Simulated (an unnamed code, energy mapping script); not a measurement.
# Spin model of NiSe in the NiAs structure from collinear orders

Wanted: the magnetic order of NiSe in the NiAs structure, its couplings and an estimate of its ordering temperature, by PBE+U (3.96 eV).

Main program and level: unnamed code; PBE with U = 3.96 eV on Ni d, ortho-atomic projectors; plane waves, U on orthogonalised atomic orbitals unless named otherwise, collinear spin, no spin–orbit coupling.

In doubt: warnings of the run leave room for a lower electronic state, so energies may not be the lowest and differences between runs may mislead.

## (1) The structure

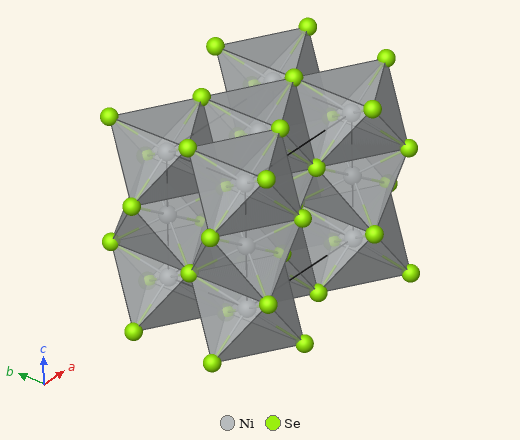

The starting structure, seen from a free direction (nickel light grey, selenium green). This picture shows the conventional cell, with its axes. Some periodic images of atoms are drawn too.

As a file:

```cif
data_structure
_symmetry_space_group_name_H-M 'C2/m'
_symmetry_Int_Tables_number 12
_cell_length_a 6.4097
_cell_length_b 3.6776
_cell_length_c 5.4540
_cell_angle_alpha 90.000
_cell_angle_beta 91.215
_cell_angle_gamma 90.000
_cell_volume 128.54
loop_
_atom_site_label
_atom_site_type_symbol
_atom_site_symmetry_multiplicity
_atom_site_Wyckoff_symbol
_atom_site_fract_x
_atom_site_fract_y
_atom_site_fract_z
_atom_site_occupancy
Ni1 Ni 2 a 0.00000 0.00000 0.00000 1
Ni2 Ni 2 c 0.00000 0.00000 0.50000 1
Se1 Se 4 i 0.33406 0.00000 0.24916 1
```

This cell was built for the study (NiAs prototype, lattice guessed from radii), not taken from an experiment; the compound need not form in this structure.

The cell was relaxed beforehand in the unnamed code under PBEsol with U = 6 eV on Ni d, ortho-atomic projectors, from parallel moments.

The U corrects the self-interaction that lets semilocal functionals spread d and f electrons too far. Its value here is typed, not computed.

## (2) Seed run in the crystal's own cell

A corrected shell can settle in several orbital fillings. One parallel run, with an occupation width a fifth wider than the orders use, therefore is to supply the occupation matrices.

Contents of input.yaml:

```yaml
crystal:
  lattice:
    - [3.694557517, -0.009990224, -0.032376618]
    - [-1.855930546, 3.195032007, 0.033886903]
    - [-0.050183169, 0.031676322, 5.453661907]
  atoms:
    - { symbol: Ni, position: [0.0, 0.0, 0.0], spin: 2.0 }
    - { symbol: Ni, position: [0.0, 0.0, 0.5], spin: 2.0 }
    - { symbol: Se, position: [0.334089308, 0.665970101, 0.249155673] }
    - { symbol: Se, position: [0.665910692, 0.334029899, 0.750844327] }
magnetization:
  spin_polarized: true
kpoints:
  mp_grid: { grid: [12, 12, 7] }
hamiltonian:
  xc: pbe
  hubbard:
    sites: [{ species: Ni, l: d, u_eff: 3.96 }]
    projectors: ortho-atomic
scf:
  occupations: { method: fermi_dirac, width: 0.06 }
output:
  eigenvalues: true
```

Started as:

```sh
> dft run input.yaml --threads 4 --pin off --max-ram 8192MiB --backend cpu --events-out ev --progress --plain --runs-dir out
```

Numbers of over 12 decimals in the logs are rounded to 6 here.

Log:

```text
Engine: dft, aarch64-unknown-linux-gnu
Pseudopotentials: kind: paw
Pseudopotential: Ni, paw, valence charge 18, recommended cutoff 420 eV (normal), Ni.paw
Pseudopotential: Se, paw, valence charge 16, recommended cutoff 420 eV (normal), Se.paw
Functional definition: PBE
  parameter kappa = 0.804
  parameter beta = 0.066725
  exchange = pbe_x(kappa = kappa, mu = beta*pi^2/3)
  correlation = pbe_c(beta = beta)
Crystal: 4 atoms, lattice volume = 64.268 Å³
Basis set: ecut = 420 eV, 1245 PW (Γ)
Bands: 44, of which v1, the nominal top of the filled ones, is band 34 counted from 1 (33 counted from 0)
Symmetry: 2 space group operations
Space group: P-1 (ITA 2), of the structure as read, at distance tolerance 4.0e-5 Å
Magnetic group: BNS 2.4 (UNI 4), of the structure as read, at distance tolerance 4.0e-5 Å
k-points: 506 of 1008
Non-local potential: Ni, projectors of the file, l = 0: 3, l = 1: 2, l = 2: 3, l = 3: 1
Non-local potential: Se, projectors of the file, l = 0: 2, l = 1: 2, l = 2: 3, l = 3: 1
PAW form: soft (Blöchl's): semilocal exchange-correlation on the pseudo side does not see the compensation charge
PAW one-centre angular grid: Ni, 590 points (default); XC on 64 Gauss nodes
PAW one-centre angular grid: Se, 590 points (default); XC on 64 Gauss nodes
Initial density: superposition of atomic densities (chi_scale 0.1, normalization cell)
Starting moments: Σ|m| = 4 μB on 2 of 4 sites
Initial wavefunctions: pseudopotential atomic-orbital guess
Functional: x = pbe(κ = 0.804, μ = 0.219515), c = pbe(β = 0.066725)
SCF iter   1: F=—  HF=-22615.424891 eV  |F-HF|=—  |Δ(HF+E_count)|=         —  Δρ=2.16e-1 (↑3.26e-2 ↓2.16e-1)  dr2=2.12e1  dr2_m=8.25e0  M=0.943 μB ∫|m|=1.010 μB  β_m=0.30  ethr=3.10e-3  ⟨swp⟩=5.9  Hψ=153058  notcnv=0  defer=68
preconditioner: auto → Kerker (q_TF=auto, 2.754 Å⁻¹)  [metal: Δε(μ)=0.000 eV  Ē_g=11.679 eV  σ=0.060 eV  W_gap=0.00  n_scr=22 (ndim 8)  ℏωp=26.2 eV  f_vac=0.000  D(μ)=2.46/eV (n_scr^D=22)]
spin=Collinear: Kerker preconditioning applied to the charge; magnetization (m = ρ↑ − ρ↓) channel mixes plain (no charge-response kernel on spin).
SCF iter   2: F=—  HF=-22614.409722 eV  |F-HF|=—  |Δ(HF+E_count)|=    1.02e0  Δρ=6.23e-2 (↑6.23e-2 ↓5.38e-2)  dr2=5.70e-1  dr2_m=1.78e0  M=1.625 μB ∫|m|=1.673 μB  β_m=0.30  ethr=3.10e-3  ⟨swp⟩=3.0  Hψ=107825  notcnv=0  defer=2393
SCF iter   3: F=—  HF=-22614.654626 eV  |F-HF|=—  |Δ(HF+E_count)|=   2.45e-1  Δρ=6.63e-2 (↑3.80e-2 ↓6.63e-2)  dr2=1.23e0  dr2_m=1.51e0  M=1.344 μB ∫|m|=1.393 μB  β_m=0.30  ethr=8.38e-4  ⟨swp⟩=2.2  Hψ=75102  notcnv=0  defer=2378
SCF iter   4: F=—  HF=-22614.973163 eV  |F-HF|=—  |Δ(HF+E_count)|=   3.19e-1  Δρ=5.00e-2 (↑5.00e-2 ↓3.63e-2)  dr2=3.74e0  dr2_m=9.89e-2  M=2.127 μB ∫|m|=2.152 μB  β_m=1.00  ethr=8.38e-4  ⟨swp⟩=3.1  Hψ=72908  notcnv=0  defer=2380
[...]
Following the negative reading down, search 2: the free energy F (with its fill's electron-count term) along its direction. At the converged state itself: F - F(close) = +1.819e-11 eV
  point 1 (+, 4.0e-4 eV away): F - F(close) = -9.811e-5 eV
  point 2 (+, 1.6e-3 eV away): F - F(close) = -3.913e-4 eV
  point 3 (+, 6.4e-3 eV away): F - F(close) = -1.558e-3 eV
  point 4 (+, 2.6e-2 eV away): F - F(close) = -6.150e-3 eV
  point 5 (+, 1.0e-1 eV away): F - F(close) = -2.299e-2 eV
  point 6 (+, 4.1e-1 eV away): F - F(close) = -6.379e-2 eV
  point 7 (+, 1.6e0 eV away): F - F(close) = -7.470e-2 eV
  point 8 (+, 6.6e0 eV away): F - F(close) = +2.998e-1 eV
  point 9 (-, 1.0e-1 eV away): F - F(close) = -2.372e-2 eV
  point 10 (-, 4.1e-1 eV away): F - F(close) = -6.789e-2 eV
  point 11 (-, 1.6e0 eV away): F - F(close) = -8.533e-2 eV
  point 12 (-, 6.6e0 eV away): F - F(close) = +2.234e-1 eV
[...]
Starting moments: Σ|m| = 4 μB on 2 of 4 sites; this step starts from the density that it was given
[...]
spin=Collinear: Kerker preconditioning applied to the charge; magnetization (m = ρ↑ − ρ↓) channel mixes plain (no charge-response kernel on spin).
[...]
Step cancelled. What follows is not a result of the run: it is the report of the last solve that finished, which converged after 61 SCF iterations.
Magnetization: 1.7487 μB (34.8744 up, 33.1256 down)
Absolute magnetization: 1.7624 μB (∫|ρ↑−ρ↓|, with the PAW one-centre terms)
Spin contamination: 0.0898 ħ² per cell (⟨S²⟩ above its minimum at these occupations)
Per-site moments (μB) at R_I (Å): [(0.762428, 1.036025), (0.777724, 1.036944), (0.061155, 1.036025), (0.061155, 1.036025)]
Free energy (F): -22615.026331 eV
Harris-Foulkes:  -22615.026331 eV  (|F-HF|=1.10e-8)
Internal energy: -22614.991033 eV  (E = F + TS)
E sigma→0 (E₀):  -22615.008682 eV
Entropy (-TS):   -0.035298 eV (-8.825 meV/atom)
Fermi energy:    13.248091 eV
--- Per-component energies (eV) ---
  E_band       = -1378.555500
  E_kinetic    = 803.486006
  E_local      = -12319.566288  (includes V_loc(G=0)·N_el)
  E_nonlocal   = 104.155266
  E_hartree    = 5560.343457
  E_xc         = -375.293862
  E_vxc        = -411.605152  (∫ρ·V_xc dr)
  E_hubbard    = 2.979662  (on-site DFT+U / exact-exchange correction)
  E_vhub       = -29.198633  (the Hubbard potential's part of the band-sum identity)
  E_paw        = -7101.081735  (= ΣΔE_a)
  E_vpaw       = -646.501916  (= ΣTr[D̂ρ^β])
  E_aug_tail   = -0.000179  (compensation charges beyond the density's cutoff)
  E_ewald      = -9290.013360
  E_smearing   = -0.035298  (= −TS)
  E_closure    = 0.000000  (closes the sum)
  Σ components = -22615.026331   (vs F -22615.026331, Δ=0.00e0)
--- Band table (eV; the first three rows and the last of 1012) ---
  k-point 0 ↑: bands = [... 30 lower, 11.5489, 12.1517, 12.1544, 13.2737, 14.0388, 14.0883, 16.3951, 16.4719, ... 6 higher]
  k-point 1 ↑: bands = [... 30 lower, 11.4321, 12.3243, 12.3324, 12.7380, 13.9885, 14.0363, 16.6457, 16.8562, ... 6 higher]
  k-point 2 ↑: bands = [... 30 lower, 11.1554, 11.7342, 12.7184, 12.7382, 13.8333, 13.8752, 17.0991, 17.6106, ... 6 higher]
  k-point 505 ↓: bands = [... 30 lower, 10.8748, 11.0973, 13.3091, 13.8810, 13.9189, 14.3924, 16.4920, 17.3427, ... 6 higher]
End of that report.
Error: SIGTERM received: cancelled by the caller after 18 completed SCF iterations
```

Wall time 6.7 min (4 threads of Arm Neoverse V1, shared host); peak memory 3.2 GiB.

In the SCF lines HF is the Harris–Foulkes energy and dr2 the Hartree energy of the density residual, in eV; the loop may stop once dr2 is under the threshold and the program's other checks hold. Hψ counts applications of the Hamiltonian.

The run was stopped unfinished when the time set aside for it ran out, so what it printed is not taken as a result.

No matrices came of it, so the orders below start without them.

## (3) Parallel start in cell A (4 atoms)

Each cell gets its own parallel run on the same mesh, so that most of the mesh error cancels in the differences.

input.yaml, the sections that differ from step 2:

```yaml
crystal:
  lattice:
    - [-1.838626971, -3.185041783, -0.001510285]
    - [3.694557517, -0.009990224, -0.032376618]
    - [-0.050183169, 0.031676322, 5.453661907]
  atoms:
    - { symbol: Ni, position: [0.0, 0.0, 0.0], spin: 2.0 }
    - { symbol: Ni, position: [0.0, 0.0, 0.5], spin: 2.0 }
    - { symbol: Se, position: [0.334029899, 0.668119207, 0.249155673] }
    - { symbol: Se, position: [0.665970101, 0.331880793, 0.750844327] }
scf:
  occupations: { method: fermi_dirac, width: 0.05 }
# magnetization, kpoints, hamiltonian, output: as in step 2
```

Log:

```text
Engine: dft, aarch64-unknown-linux-gnu
Pseudopotentials: kind: paw
Pseudopotential: Ni, paw, valence charge 18, recommended cutoff 420 eV (normal), Ni.paw
Pseudopotential: Se, paw, valence charge 16, recommended cutoff 420 eV (normal), Se.paw
Functional definition: PBE
  parameter kappa = 0.804
  parameter beta = 0.066725
  exchange = pbe_x(kappa = kappa, mu = beta*pi^2/3)
  correlation = pbe_c(beta = beta)
Crystal: 4 atoms, lattice volume = 64.268 Å³
Basis set: ecut = 420 eV, 1245 PW (Γ)
Bands: 44, of which v1, the nominal top of the filled ones, is band 34 counted from 1 (33 counted from 0)
Symmetry: 2 space group operations
Space group: P-1 (ITA 2), of the structure as read, at distance tolerance 4.0e-5 Å
Magnetic group: BNS 2.4 (UNI 4), of the structure as read, at distance tolerance 4.0e-5 Å
k-points: 506 of 1008
Non-local potential: Ni, projectors of the file, l = 0: 3, l = 1: 2, l = 2: 3, l = 3: 1
Non-local potential: Se, projectors of the file, l = 0: 2, l = 1: 2, l = 2: 3, l = 3: 1
PAW form: soft (Blöchl's): semilocal exchange-correlation on the pseudo side does not see the compensation charge
PAW one-centre angular grid: Ni, 590 points (default); XC on 64 Gauss nodes
PAW one-centre angular grid: Se, 590 points (default); XC on 64 Gauss nodes
Initial density: superposition of atomic densities (chi_scale 0.1, normalization cell)
Starting moments: Σ|m| = 4 μB on 2 of 4 sites
Initial wavefunctions: pseudopotential atomic-orbital guess
Functional: x = pbe(κ = 0.804, μ = 0.219515), c = pbe(β = 0.066725)
SCF iter   1: F=—  HF=-22615.420481 eV  |F-HF|=—  |Δ(HF+E_count)|=         —  Δρ=2.16e-1 (↑3.26e-2 ↓2.16e-1)  dr2=2.12e1  dr2_m=8.25e0  M=0.944 μB ∫|m|=1.011 μB  β_m=0.30  ethr=3.10e-3  ⟨swp⟩=5.8  Hψ=154033  notcnv=0  defer=22
preconditioner: auto → Kerker (q_TF=auto, 2.754 Å⁻¹)  [metal: Δε(μ)=0.001 eV  Ē_g=11.676 eV  σ=0.050 eV  W_gap=0.00  n_scr=22 (ndim 8)  ℏωp=26.2 eV  f_vac=0.000  D(μ)=2.53/eV (n_scr^D=22)]
spin=Collinear: Kerker preconditioning applied to the charge; magnetization (m = ρ↑ − ρ↓) channel mixes plain (no charge-response kernel on spin).
SCF iter   2: F=—  HF=-22614.404505 eV  |F-HF|=—  |Δ(HF+E_count)|=    1.02e0  Δρ=6.23e-2 (↑6.23e-2 ↓5.41e-2)  dr2=5.73e-1  dr2_m=1.79e0  M=1.622 μB ∫|m|=1.670 μB  β_m=0.30  ethr=3.10e-3  ⟨swp⟩=3.0  Hψ=107460  notcnv=0  defer=2553
SCF iter   3: F=—  HF=-22614.649735 eV  |F-HF|=—  |Δ(HF+E_count)|=   2.45e-1  Δρ=6.61e-2 (↑3.80e-2 ↓6.61e-2)  dr2=1.22e0  dr2_m=1.51e0  M=1.349 μB ∫|m|=1.397 μB  β_m=0.30  ethr=8.43e-4  ⟨swp⟩=2.2  Hψ=74265  notcnv=0  defer=2461
SCF iter   4: F=—  HF=-22614.953830 eV  |F-HF|=—  |Δ(HF+E_count)|=   3.04e-1  Δρ=4.96e-2 (↑4.96e-2 ↓3.52e-2)  dr2=3.60e0  dr2_m=1.02e-1  M=2.118 μB ∫|m|=2.143 μB  β_m=1.00  ethr=8.43e-4  ⟨swp⟩=3.1  Hψ=72752  notcnv=0  defer=2463
[...]
WARN: the run takes no state from an SCF along what the orbitals of the run's state read of its open shells (or to have them read: on a GPU, or by another smearing), with the run's symmetry operations kept: the memory left no room for the minimisation of its SCF, so that no field was tried
Symmetry: 1 space group operations
k-points: 506 of 1008 (time reversal used)
[...]
spin=Collinear: Kerker preconditioning applied to the charge; magnetization (m = ρ↑ − ρ↓) channel mixes plain (no charge-response kernel on spin).
[...]
WARN: an SCF from antiferromagnetic starting moments (-2.00, 2.00, 0.00, 0.00 Bohr magnetons, atom by atom) was not made, by what the run has read of turns of its moments that order reads lower: the deck asks for what bars it, or types moments that do (magnetization.spin_polarized, in the input reference, names some of the keys), or the run goes by scf.lower_state_search: light, the default, which as a rule tries one only behind a close that has lost an order of both signs, or on which an open d or half-filled 4f shell of a PAW file has lost a moment that was set nearer to Hund's than to what is left; [rest of the remark cut]
Step cancelled. What follows is not a result of the run: it is the report of the last solve that finished, which converged after 4 SCF iterations.
Magnetization: 1.7446 μB (34.8723 up, 33.1277 down)
Absolute magnetization: 1.8130 μB (∫|ρ↑−ρ↓|, with the PAW one-centre terms)
Spin contamination: 0.1414 ħ² per cell (⟨S²⟩ above its minimum at these occupations)
Per-site moments (μB) at R_I (Å): [(0.826981, 1.036025), (0.828474, 1.036944), (0.019851, 1.036025), (0.019851, 1.036025)]
Free energy (F): -22615.161001 eV
Harris-Foulkes:  -22615.161001 eV  (|F-HF|=4.00e-8)
Internal energy: -22615.144839 eV  (E = F + TS)
E sigma→0 (E₀):  -22615.152920 eV
Entropy (-TS):   -0.016162 eV (-4.041 meV/atom)
Fermi energy:    13.235346 eV
--- Per-component energies (eV) ---
  E_band       = -1382.312992
  E_kinetic    = 802.649356
  E_local      = -12313.490911  (includes V_loc(G=0)·N_el)
  E_nonlocal   = 102.832745
  E_hartree    = 5555.344513
  E_xc         = -375.524998
  E_vxc        = -411.873095  (∫ρ·V_xc dr)
  E_hubbard    = 2.385055  (on-site DFT+U / exact-exchange correction)
  E_vhub       = -30.174391  (the Hubbard potential's part of the band-sum identity)
  E_paw        = -7099.327065  (= ΣΔE_a)
  E_vpaw       = -642.943940  (= ΣTr[D̂ρ^β])
  E_aug_tail   = -0.000175  (compensation charges beyond the density's cutoff)
  E_ewald      = -9290.013360
  E_smearing   = -0.016162  (= −TS)
  E_closure    = 0.000000  (closes the sum)
  Σ components = -22615.161001   (vs F -22615.161001, Δ=0.00e0)
--- Band table (eV; the first three rows and the last of 1012) ---
  k-point 0 ↑: bands = [... 30 lower, 11.3805, 12.2105, 12.2195, 13.3422, 14.0277, 14.0728, 16.3895, 16.4868, ... 6 higher]
  k-point 1 ↑: bands = [... 30 lower, 11.2710, 12.3691, 12.3813, 12.7968, 13.9799, 14.0234, 16.6569, 16.8532, ... 6 higher]
  k-point 2 ↑: bands = [... 30 lower, 11.0150, 11.7706, 12.7376, 12.7574, 13.8330, 13.8716, 17.1022, 17.6034, ... 6 higher]
  k-point 505 ↓: bands = [... 30 lower, 11.0234, 11.1851, 12.9291, 13.5254, 14.5263, 14.8994, 16.4792, 17.3298, ... 6 higher]
End of that report.
Error: SIGTERM received: cancelled by the caller after 12 completed SCF iterations
```

It took 9.9 min on 4 threads; peak memory 3.1 GiB.

The run was stopped unfinished when the time set aside for it ran out, so what it printed is not taken as a result.

(Part 1 of 2 ends here.)

[Logs and program files are shortened in this print: banners, set-up blocks, solver, clock and traceback lines can be left out without a mark of their own.]

[Logs are printed without paths, hosts, clocks, repeated set-up lines and the standing remarks that a program may print on its own settings, such as how far it seeks lower states.]

[Hosts, paths, dates, database ids (printed as entryN), source tags and the programs' standing remarks are cut or masked in the printed files.]

[Where a cell is said to come from a database of computed structures, the database is the Materials Project.]
